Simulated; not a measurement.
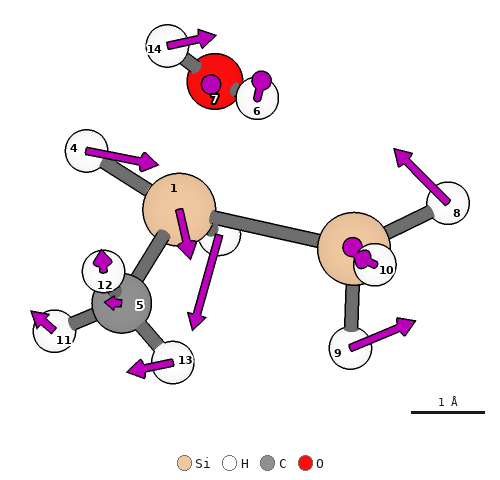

This is a relaxation of CH10OSi2 (started from a transition state, displaced along its imaginary mode). The starting structure is drawn; purple arrows show the displacements, at their true length. The two geometries are superimposed by the best rigid fit.

The picture is a ball-and-stick view, seen face on.

All numbers below come from an electronic-structure code, RKS PBE0-D4/def2-TZVP. (force threshold 0.005 eV/Å; at most 200 steps)

Q: Describe the change and its energy.

A: The atom that moves furthest after the best rigid fit is an H atom (1.39 Å). Largest moves by element: H 1.39 Å, O 1.07 Å, Si 0.76 Å, C 0.25 Å. Some distances before and after: O–Si 2.004 → 3.227 Å, Si–Si 2.640 → 2.346 Å, H–O 0.796 → 0.960 Å, H–Si 1.557 → 1.491 Å. Among the angles between lasting bonds that change: Si–Si–H 160.1° → 108.9°, Si–Si–H 90.4° → 111.9°, Si–Si–H 87.1° → 108.5°. Among other motions, groups turn about Si–Si by about 45°. Over 36 accepted moves (42 points after the start) the energy falls by 65.6 kcal/mol. Largest force component: 15 eV/Å at the start, 0.0031 eV/Å at the end. The line search rejected the trial steps at points 11, 14, 19, 22, 25, 28 of the run, counted from 0. The run took 61 s on 8 threads of Arm Neoverse V2, on a shared host.
